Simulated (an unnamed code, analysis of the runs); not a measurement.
# linear Fe chain: one bond drawn out, part 4 of 5

Wanted: the passage from contact to tunnelling in a linear Fe chain.

unnamed code; DFT PBE, plane waves, PAW; relaxation of a chain's period (the session's first sound run).

So far, conductance of the junction (G₀): step 4 (transmission, stretch of the bond -0.2 Å, k-mesh 1×1×5) 2.52; step 5 (stretch of the bond 0.3 Å) 2.33; step 7 (stretch of the bond 0.7 Å) 1.43; step 8 (stretch of the bond 1.2 Å) 0.864; step 9 (stretch of the bond 1.8 Å) 0.437.

## Step 10: Conductance and thermopower from T(E)

This step: Landauer integrals over the computed T(E), interpolated linearly between its energies (analysis of the runs above).

Numbers from this step:

* conductance at 300 K, interpolated from T(E): 0.4370 G₀
* thermopower at 300 K: -1.743 μV/K
* Lorenz number over L0: 1.002
* spin polarisation of the transmission: 7.642 %

T(E) held rigid; rough near sharp steps of T(E). Table of conductance at 300 K by shift of the leads' level:

```
shift of the leads' level (eV)  conductance at 300 K (G₀)
                         -1.50                      0.299
                         -1.25                      0.348
                         -1.00                      0.378
                         -0.75                      0.404
                         -0.50                      0.421
                         -0.25                      0.426
                          0.00                      0.437
                          0.25                      0.500
                          0.50                      0.618
                          0.75                      0.728
                          1.00                      0.804
                          1.25                      0.864
                          1.50                      0.997
```

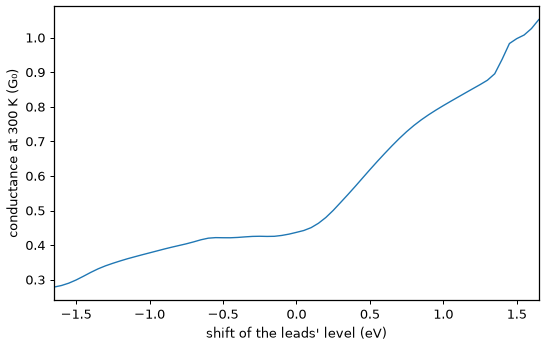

Conductance at 300 K against shift of the leads' level.

T(E) held rigid; rough near sharp steps of T(E). The thermopower at 300 K by shift of the leads' level:

```
shift of the leads' level (eV)  thermopower at 300 K (μV/K)
                         -1.50                        -4.89
                         -1.25                        -2.97
                         -1.00                        -2.12
                         -0.75                        -1.89
                         -0.50                       0.0780
                         -0.25                      0.00432
                          0.00                        -1.74
                          0.25                        -6.34
                          0.50                        -5.67
                          0.75                        -3.81
                          1.00                        -2.30
                          1.25                        -2.12
                          1.50                        -1.69
```

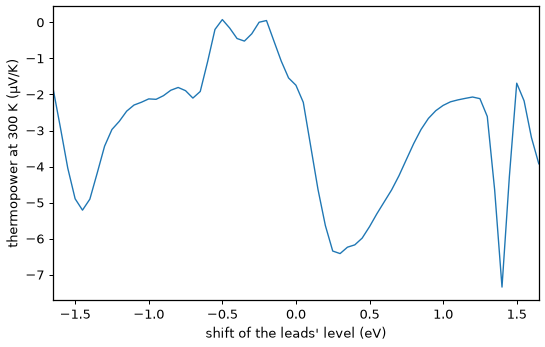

Thermopower at 300 K, plotted against shift of the leads' level.

The two levels move by half the bias each and T(E) is held rigid. Table of current from the zero-bias T(E) by bias:

```
bias (V)  current from the zero-bias T(E) (μA)
   0.000                                     0
   0.100                                  3.39
   0.200                                  6.78
   0.300                                  10.2
   0.400                                  13.7
   0.500                                  17.2
   0.600                                  20.9
   0.700                                  24.6
   0.800                                  28.4
   0.900                                  32.3
   1.000                                  36.2
   1.100                                  40.3
   1.200                                  44.5
   1.300                                  48.7
   1.400                                  53.0
   1.500                                  57.4
   1.600                                  61.8
   1.700                                  66.2
   1.800                                  70.7
   1.900                                  75.3
   2.000                                  79.8
```

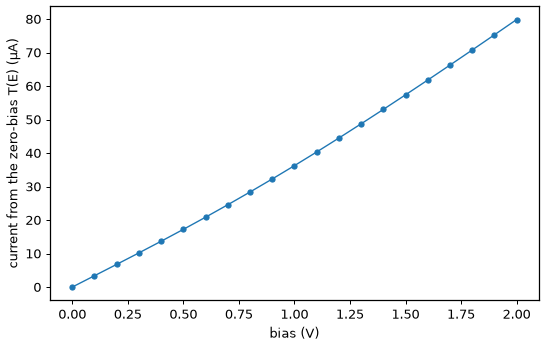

Current from the zero-bias T(E), plotted against bias.

The thermopower is -1.74 μV/K. The Lorenz ratio is 1.00, where the Wiedemann-Franz law gives 1. Moving the level by up to 0.1 eV either way gives -3.4 to -1.1 μV/K.

## Step 11: Transmission, stretch of the bond 2.5 Å, k-mesh 1×1×5

This step: DFT PBE, plane waves, PAW; transmission of a junction in a chain (unnamed code).

The bond is now opened by 2.5 Å, the other bonds kept.

The cell differs from the one that the last finished run ended in (c 28.991 → 29.691 Å).

File input.yaml:

```yaml
crystal:
  lattice:
    - [7.5, 0.0, 0.0]
    - [0.0, 7.5, 0.0]
    - [0.0, 0.0, 29.6913992144]
  atoms:
    - { symbol: Fe, position: [0.5, 0.5, 0.0], spin: 2.95 }
    - { symbol: Fe, position: [0.5, 0.5, 0.076316711], spin: 2.95 }
    - { symbol: Fe, position: [0.5, 0.5, 0.152633422], spin: 2.95 }
    - { symbol: Fe, position: [0.5, 0.5, 0.228950133], spin: 2.95 }
    - { symbol: Fe, position: [0.5, 0.5, 0.305266844], spin: 2.95 }
    - { symbol: Fe, position: [0.5, 0.5, 0.381583555], spin: 2.95 }
    - { symbol: Fe, position: [0.5, 0.5, 0.542099734], spin: 2.95 }
    - { symbol: Fe, position: [0.5, 0.5, 0.618416445], spin: 2.95 }
    - { symbol: Fe, position: [0.5, 0.5, 0.694733156], spin: 2.95 }
    - { symbol: Fe, position: [0.5, 0.5, 0.771049867], spin: 2.95 }
    - { symbol: Fe, position: [0.5, 0.5, 0.847366578], spin: 2.95 }
    - { symbol: Fe, position: [0.5, 0.5, 0.923683289], spin: 2.95 }
magnetization:
  spin_polarized: true
kpoints:
  mp_grid: { grid: [1, 1, 5] }
scf:
  occupations: { method: fermi_dirac, width: 0.05 }
hamiltonian:
  xc: pbe
output:
  transmission:
    e_range: [-2, 2]
    de: 0.035
    kmesh: [1, 1]
    reduced_basis: true
    leads: [[11, 0]]
  dos: { projected: true, e_range: [-4, 3] }
  write_potential: true
  write_density: true
  volumetric_format: npy
```

Launch:

```sh
> dft run input.yaml --threads 4 --pin off --max-ram 8192MiB --backend cpu --events-out ev --progress --plain --runs-dir out
```

Numbers of over 12 decimals in the logs are rounded to 6 here.

Output:

```text
[...]
Crystal: 12 atoms, lattice volume = 1670.141 Å³
Basis set: ecut = 420 eV, 32635 PW (Γ)
Bands: 137, of which v1, the nominal top of the filled ones, is band 96 counted from 1 (95 counted from 0)
Symmetry: 16 space group operations
[...]
k-points: 3 of 5
[...]
Starting moments: Σ|m| = 35.4 μB on 12 of 12 sites
[...]
filled         : 26.3 meV over the level at which it is neutral
    channels       : 1.000000e0 up, 5.000000e0 down
[...]
junction   : crystal 0 to crystal 0, -0.43 to 26.99 Å
    transmission   : 1.797724e-1 up, 1.234993e-1 down
[...]
conductance    : 2.0977e13 S/m² at 300 K (2.0975e13 on every other energy)
[...]
resistance     : 4.1787e-2 Ω µm² beyond half of each lead's own
[key lines of the parts left out:]
SCF converged after 34 iterations
Magnetization: 40.0130 μB (116.0065 up, 75.9935 down)
Free energy (F): -53726.288734 eV
Fermi energy:    -1.985235 eV
```

Elapsed: 2.4 min, on 4 threads of Arm Neoverse V2, shared host; peak memory 4.2 GiB; 9 min of CPU time.

Table of transmission by energy, zero at the Fermi level:

```
energy (eV)  spin up  spin down
     -2.000   0.0905     0.0176
     -1.510    0.145     0.0232
     -0.985    0.207     0.0441
     -0.495    0.191     0.0895
     -0.005    0.180      0.123
      0.485    0.257      0.267
      1.010    0.447      0.456
      1.500    0.661      0.555
```

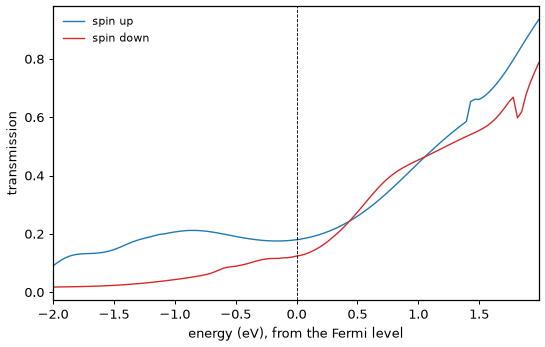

Transmission against energy.

The conductance is 0.152 G₀, with 1 spin-up and 5 spin-down channels open in the lead. The conductance is 0.35 times that of the last run that gave one. The lead's Hamiltonian steps by 44.6 meV, which the program calls too much for a lead.

## Step 12: Transmission between the leads, stretch of the bond 3.3 Å, k-mesh 1×1×4

The bond is now opened by 3.3 Å, the other bonds kept.

The cell differs from the one that the last finished run ended in (c 29.691 → 30.491 Å).

input.yaml, the sections that differ from step 11:

```yaml
crystal:
  lattice:
    - [7.5, 0.0, 0.0]
    - [0.0, 7.5, 0.0]
    - [0.0, 0.0, 30.4913992144]
  atoms:
    - { symbol: Fe, position: [0.5, 0.5, 0.0], spin: 2.95 }
    - { symbol: Fe, position: [0.5, 0.5, 0.074314397], spin: 2.95 }
    - { symbol: Fe, position: [0.5, 0.5, 0.148628793], spin: 2.95 }
    - { symbol: Fe, position: [0.5, 0.5, 0.22294319], spin: 2.95 }
    - { symbol: Fe, position: [0.5, 0.5, 0.297257586], spin: 2.95 }
    - { symbol: Fe, position: [0.5, 0.5, 0.371571983], spin: 2.95 }
    - { symbol: Fe, position: [0.5, 0.5, 0.55411362], spin: 2.95 }
    - { symbol: Fe, position: [0.5, 0.5, 0.628428017], spin: 2.95 }
    - { symbol: Fe, position: [0.5, 0.5, 0.702742414], spin: 2.95 }
    - { symbol: Fe, position: [0.5, 0.5, 0.77705681], spin: 2.95 }
    - { symbol: Fe, position: [0.5, 0.5, 0.851371207], spin: 2.95 }
    - { symbol: Fe, position: [0.5, 0.5, 0.925685603], spin: 2.95 }
kpoints:
  mp_grid: { grid: [1, 1, 4] }
# magnetization, scf, hamiltonian, output: as in step 11
```

Output:

```text
[...]
Crystal: 12 atoms, lattice volume = 1715.141 Å³
Basis set: ecut = 420 eV, 33661 PW (Γ)
Bands: 137, of which v1, the nominal top of the filled ones, is band 96 counted from 1 (95 counted from 0)
Symmetry: 16 space group operations
[...]
k-points: 3 of 4
[...]
Starting moments: Σ|m| = 35.4 μB on 12 of 12 sites
[...]
filled         : 26.5 meV over the level at which it is neutral
    channels       : 1.000000e0 up, 5.000000e0 down
[...]
junction   : crystal 0 to crystal 0, -0.43 to 27.79 Å
    transmission   : 4.644043e-2 up, 2.891903e-2 down
[...]
conductance    : 5.2288e12 S/m² at 300 K (5.2300e12 on every other energy)
[...]
resistance     : 1.8525e-1 Ω µm² beyond half of each lead's own
[key lines of the parts left out:]
SCF converged after 36 iterations
Magnetization: 40.0051 μB (116.0026 up, 75.9974 down)
Free energy (F): -53726.254576 eV
Fermi energy:    -2.021323 eV
```

The job ended after 3.8 min (4 threads; peak memory 5.6 GiB; 14 min of CPU time).

The conductance is 0.0380 G₀, with 1 spin-up and 5 spin-down channels open in the lead. The conductance is 0.25 times that of the last run that gave one. The lead's Hamiltonian steps by 46.6 meV, which the program calls too much for a lead. The largest term of the program's error estimate is 62 %.

## Step 13: Transmission between the leads, stretch of the bond 4.2 Å, k-mesh 1×1×4

The bond is now opened by 4.2 Å, the other bonds kept.

The cell differs from the one that the last finished run ended in (c 30.491 → 31.391 Å).

input.yaml, the sections that differ from step 12:

```yaml
crystal:
  lattice:
    - [7.5, 0.0, 0.0]
    - [0.0, 7.5, 0.0]
    - [0.0, 0.0, 31.3913992144]
  atoms:
    - { symbol: Fe, position: [0.5, 0.5, 0.0], spin: 2.95 }
    - { symbol: Fe, position: [0.5, 0.5, 0.072183783], spin: 2.95 }
    - { symbol: Fe, position: [0.5, 0.5, 0.144367565], spin: 2.95 }
    - { symbol: Fe, position: [0.5, 0.5, 0.216551348], spin: 2.95 }
    - { symbol: Fe, position: [0.5, 0.5, 0.28873513], spin: 2.95 }
    - { symbol: Fe, position: [0.5, 0.5, 0.360918913], spin: 2.95 }
    - { symbol: Fe, position: [0.5, 0.5, 0.566897305], spin: 2.95 }
    - { symbol: Fe, position: [0.5, 0.5, 0.639081087], spin: 2.95 }
    - { symbol: Fe, position: [0.5, 0.5, 0.71126487], spin: 2.95 }
    - { symbol: Fe, position: [0.5, 0.5, 0.783448652], spin: 2.95 }
    - { symbol: Fe, position: [0.5, 0.5, 0.855632435], spin: 2.95 }
    - { symbol: Fe, position: [0.5, 0.5, 0.927816217], spin: 2.95 }
# magnetization, kpoints, scf, hamiltonian, output: as in step 12
```

Output:

```text
[...]
Crystal: 12 atoms, lattice volume = 1765.766 Å³
Basis set: ecut = 420 eV, 34561 PW (Γ)
Bands: 137, of which v1, the nominal top of the filled ones, is band 96 counted from 1 (95 counted from 0)
Symmetry: 16 space group operations
[...]
k-points: 3 of 4
[...]
Starting moments: Σ|m| = 35.4 μB on 12 of 12 sites
[...]
filled         : 26.5 meV over the level at which it is neutral
    channels       : 1.000000e0 up, 5.000000e0 down
[...]
junction   : crystal 0 to crystal 0, -0.43 to 28.69 Å
    transmission   : 9.297617e-3 up, 5.521775e-3 down
[...]
conductance    : 1.0334e12 S/m² at 300 K (1.1266e12 on every other energy)
[...]
resistance     : 9.6164e-1 Ω µm² beyond half of each lead's own
[key lines of the parts left out:]
SCF converged after 35 iterations
Magnetization: 40.0034 μB (116.0017 up, 75.9983 down)
Free energy (F): -53726.245113 eV
Fermi energy:    -2.064043 eV
```

Wall time 3.8 min (4 threads); peak memory 5.7 GiB; 14 min of CPU time.

The conductance is 0.00750 G₀, with 1 spin-up and 5 spin-down channels open in the lead. The conductance is 0.20 times that of the last run that gave one. The lead's Hamiltonian steps by 46.9 meV, which the program calls too much for a lead. The largest term of the program's error estimate is over 1000 %.

## Step 14: The series together

Times are for 4 threads of Arm Neoverse V2, shared host. The runs compared:

```
no.  stretch of the bond (Å)  conductance at 300 K (G₀)     time  memory (GiB)
  1                     -0.2                      2.516  3.3 min           4.4
  2                      0.3                      2.333  4.1 min           4.5
  3                      0.7                      1.426  3.2 min           4.5
  4                      1.2                     0.8644    3 min           5.4
  5                      1.8                     0.4371  3.3 min           5.5
  6                      2.5                     0.1523  2.4 min           4.2
  7                      3.3                    0.03796  3.8 min           5.6
  8                      4.2                   0.007502  3.8 min           5.7
```

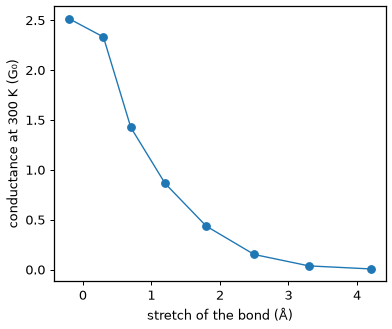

The series as plots.

The runs together, line spin up. Transmission, spin up against energy, zero at the Fermi level:

```
energy (eV)   -0.2    0.3    1.2    1.8     3.3      4.2
     -2.000   3.58   2.95  0.889  0.373  0.0150  0.00188
     -1.510   3.06   2.55  0.917  0.481  0.0271  0.00374
     -0.985  0.987  1.000  0.879  0.570  0.0448  0.00704
     -0.495  0.998  1.000  0.842  0.520  0.0446  0.00786
     -0.005  0.999  0.998  0.792  0.471  0.0464  0.00930
      0.485  1.000  0.999  0.841  0.568  0.0781   0.0183
      1.010  0.998      1  0.938  0.762   0.176   0.0516
      1.500   2.97   2.82   1.41   1.03   0.320    0.120
```

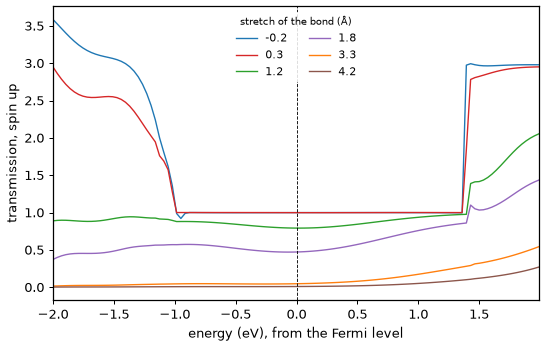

Transmission, spin up against energy.

## Step 15: The trend

This step: exponential fit of the tunnelling conductance (analysis of the runs above).

A straight line through the logarithm tests for exponential decay.

Conductance of the junction against stretch of one bond:

```
stretch of one bond (Å)  conductance of the junction (G₀)
                  1.800                             0.437
                  2.500                             0.152
                  3.300                            0.0380
                  4.200                           0.00750
```

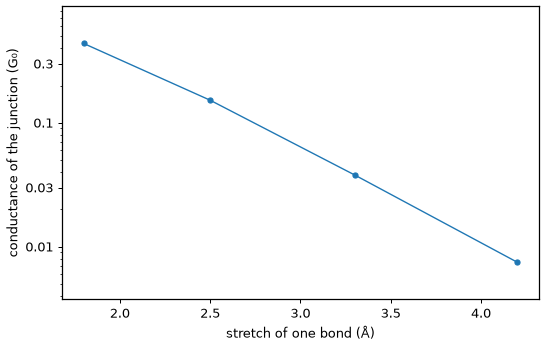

Conductance of the junction against stretch of one bond.

Least-squares line through the logarithm of the conductance of the junction (ln values against stretch of one bond). The fit:

```
 slope  intercept  r.m.s. residual  points
-1.702      2.301          0.05792       4
```

By hand, from the two widest gaps: β = ln(0.0380 / 0.00750) / 0.9 Å = 1.80 per Å. With G ∝ exp(−2κd), κ = 0.901 Å⁻¹, and a flat barrier of ħ²κ²/2m = 3.81 eV·Å² × κ² = 3.09 eV would give it.

(Continued in part 5 of 5.)

[Logs are printed without paths, hosts, clocks, repeated set-up lines and the standing remarks that a program may print on its own settings, such as how far it seeks lower states.]

[Hosts, paths, dates, database ids (printed as entryN), source tags and the programs' standing remarks are cut or masked in the printed files.]
